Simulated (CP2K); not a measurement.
# BCOF3 (SMILES [O+]#[C-]->B(F)(F)F): GFN1-xTB

Aim: the energy difference between two shapes of BCOF3 at GFN1-xTB, from 2 runs. 

The calculation is run with CP2K 2026.2.

### 1 The molecule

The species is BCOF3 (6 atoms), meant as a singlet with charge 0. As SMILES, `[O+]#[C-]->B(F)(F)F`. The shape is that of a GFN2-xTB optimisation.

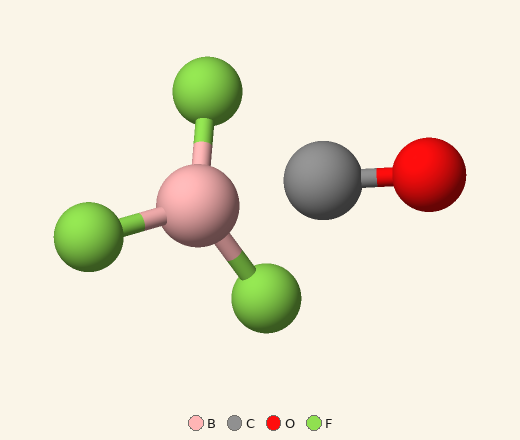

The structure, seen from a chosen angle (boron pink, carbon grey, oxygen red, fluorine green).

### 2 A single-point energy at GFN1-xTB

molecule.pdb reads:

```
HETATM    1 B    MOL A   1      -0.030   0.082  -0.685  1.00  0.00           B
HETATM    2 C    MOL A   1      -0.041   0.269   1.235  1.00  0.00           C
HETATM    3 O    MOL A   1       0.127  -0.381   2.129  1.00  0.00           O
HETATM    4 F    MOL A   1       1.288  -0.005  -0.837  1.00  0.00           F
HETATM    5 F    MOL A   1      -0.651   1.111  -1.225  1.00  0.00           F
HETATM    6 F    MOL A   1      -0.693  -1.076  -0.617  1.00  0.00           F
END
```

molecule.inp reads:

```
&GLOBAL
  PROJECT_NAME molecule
  RUN_TYPE ENERGY
  PRINT_LEVEL MEDIUM
&END GLOBAL

&FORCE_EVAL
  METHOD QUICKSTEP
  &DFT
    &QS
      METHOD XTB
      EPS_DEFAULT 1.0E-10
      &XTB
        GFN_TYPE TBLITE
        &TBLITE
          METHOD GFN1
        &END TBLITE
        CHECK_ATOMIC_CHARGES F
      &END XTB
    &END QS
    &POISSON
      PERIODIC NONE
      POISSON_SOLVER ANALYTIC
    &END POISSON
    &SCF
      SCF_GUESS ATOMIC
      EPS_SCF 1.0E-06
      MAX_SCF 150
      ADDED_MOS 2
      &DIAGONALIZATION
        ALGORITHM STANDARD
      &END DIAGONALIZATION
      &MIXING
        METHOD DIRECT_P_MIXING
        ALPHA 0.4
      &END MIXING
      &SMEAR ON
        METHOD FERMI_DIRAC
        ELECTRONIC_TEMPERATURE [K] 300
      &END SMEAR
    &END SCF
    &PRINT
      &MOMENTS
        PERIODIC F
        REFERENCE COM
        MAX_MOMENT 1
      &END MOMENTS
      &MO ON
        ENERGIES T
        OCCUPATION_NUMBERS T
        NDIGITS 6
        &EACH
          QS_SCF 0
        &END EACH
        ADD_LAST NUMERIC
      &END MO
      &HIRSHFELD OFF
      &END HIRSHFELD
    &END PRINT
  &END DFT
  # atoms, cell and kinds
  &SUBSYS
    # box in angstrom
    &CELL
      ABC 12 12.2 13.4
      PERIODIC NONE
    &END CELL
    &TOPOLOGY
      COORD_FILE_NAME molecule.pdb
      COORD_FILE_FORMAT PDB
      CONN_FILE_FORMAT OFF
      &CENTER_COORDINATES
      &END CENTER_COORDINATES
    &END TOPOLOGY
  &END SUBSYS
&END FORCE_EVAL
```

Started as:

```
$ OMP_NUM_THREADS=1 cp2k.psmp molecule.inp > molecule.out
```

What it wrote:

```text
CP2K| version string:                                       CP2K version 2026.2
[...]
 GLOBAL| Method name                                                        CP2K
[...]
 GLOBAL| Run type                                                         ENERGY
[...]
                             - Atoms:                                          6
[...]
                             - Spherical basis functions:                     24
[...]
 Number of electrons:                                                         34
[...]
  *** SCF run converged in    13 steps ***
[...]
  Fermi energy:                                                -0.39065167264278
[...]
 TB_DIPOLE| Moment [Debye]         -0.24836224       1.19422126       1.85964403
 TB_DIPOLE| Derivative [a.u.]       0.00000000       0.00000000       0.00000000
[...]
 ENERGY| Total FORCE_EVAL ( QS ) energy [hartree]            -23.704660330384986
[...]
```

It took 0.4 s on 1 thread of Arm Neoverse N1, shared host; peak memory 0.14 GiB.

### 3 The distorted shape, same level

molecule.pdb reads:

```
HETATM    1 B    MOL A   1       0.006  -0.058  -0.630  1.00  0.00           B
HETATM    2 C    MOL A   1      -0.098   0.224   1.218  1.00  0.00           C
HETATM    3 O    MOL A   1       0.201  -0.487   2.110  1.00  0.00           O
HETATM    4 F    MOL A   1       1.256   0.015  -0.799  1.00  0.00           F
HETATM    5 F    MOL A   1      -0.671   1.177  -1.170  1.00  0.00           F
HETATM    6 F    MOL A   1      -0.714  -1.019  -0.680  1.00  0.00           F
END
```

mol.inp reads:

```
&GLOBAL
    PROJECT_NAME mol
    RUN_TYPE ENERGY
    PRINT_LEVEL MEDIUM
&END GLOBAL
&FORCE_EVAL
    METHOD QS
    &DFT
        &QS
            METHOD XTB
            EPS_DEFAULT 1.0E-10
            &XTB
                GFN_TYPE TBLITE
                &TBLITE
                    METHOD GFN1
                &END TBLITE
                CHECK_ATOMIC_CHARGES F
            &END XTB
        &END QS
        &POISSON
            PERIODIC NONE
            POISSON_SOLVER ANALYTIC
        &END POISSON
        # SCF settings
        &SCF
            SCF_GUESS ATOMIC
            EPS_SCF 1.0E-06
            MAX_SCF 150
            ADDED_MOS 2
            &DIAGONALIZATION
                ALGORITHM STANDARD
            &END DIAGONALIZATION
            &MIXING
                METHOD DIRECT_P_MIXING
                ALPHA 0.4
            &END MIXING
            &SMEAR ON
                METHOD FERMI_DIRAC
                ELECTRONIC_TEMPERATURE [K] 300
            &END SMEAR
        &END SCF
        &PRINT
            &MOMENTS
                PERIODIC F
                REFERENCE COM
                MAX_MOMENT 1
            &END MOMENTS
            &MO ON
                ENERGIES T
                OCCUPATION_NUMBERS T
                NDIGITS 6
                &EACH
                    QS_SCF 0
                &END EACH
                ADD_LAST NUMERIC
            &END MO
            &HIRSHFELD OFF
            &END HIRSHFELD
        &END PRINT
    &END DFT
    &SUBSYS
        # box in angstrom
        &CELL
            ABC 12 12.2 13.3
            PERIODIC NONE
        &END CELL
        &TOPOLOGY
            COORD_FILE_NAME molecule.pdb
            COORD_FILE_FORMAT PDB
            CONN_FILE_FORMAT OFF
            &CENTER_COORDINATES
            &END CENTER_COORDINATES
        &END TOPOLOGY
    &END SUBSYS
&END FORCE_EVAL
```

Started as:

```
$ OMP_NUM_THREADS=1 cp2k.psmp -i mol.inp > mol.out 2>&1
```

What it wrote:

```text
CP2K| version string:                                       CP2K version 2026.2
[...]
 GLOBAL| Method name                                                        CP2K
[...]
 GLOBAL| Run type                                                         ENERGY
[...]
                             - Atoms:                                          6
[...]
                             - Spherical basis functions:                     24
[...]
 Number of electrons:                                                         34
[...]
  *** SCF run converged in    15 steps ***
[...]
  Fermi energy:                                                -0.42267601143566
[...]
 TB_DIPOLE| Moment [Debye]          0.10401360      -0.34643005       1.96648629
 TB_DIPOLE| Derivative [a.u.]       0.00000000       0.00000000       0.00000000
[...]
 ENERGY| Total FORCE_EVAL ( QS ) energy [hartree]            -23.663422134151695
[...]
```

It took 0.42 s on 1 thread of Arm Neoverse N1, shared host; peak memory 0.14 GiB.

### 4 Summary of results

At GFN1-xTB:

| quantity | value |
| --- | --- |
| first shape: total energy | -23.70466 Eh |
| first shape: dipole moment (from atomic charges alone) | 2.22 D |
| first shape: HOMO energy | -14.58 eV |
| first shape: LUMO energy | -9.75 eV |
| first shape: HOMO–LUMO gap | 4.82 eV |
| distorted shape: total energy | -23.66342 Eh |
| distorted shape: dipole moment (from atomic charges alone) | 2.00 D |
| distorted shape: HOMO energy | -13.74 eV |
| distorted shape: LUMO energy | -10.62 eV |
| distorted shape: HOMO–LUMO gap | 3.12 eV |
| energy change with the atoms displaced | 1.122 eV |

What this shows: With the atoms displaced the energy rises by 1.12 eV (26 kcal/mol). The first shape isn't relaxed at this level, so the change isn't measured from a minimum. The dipole (first shape) comes from point charges on the atoms alone, without atomic dipoles, so it is partial. The dipole (distorted shape) comes from point charges on the atoms alone, without atomic dipoles, so it is partial.
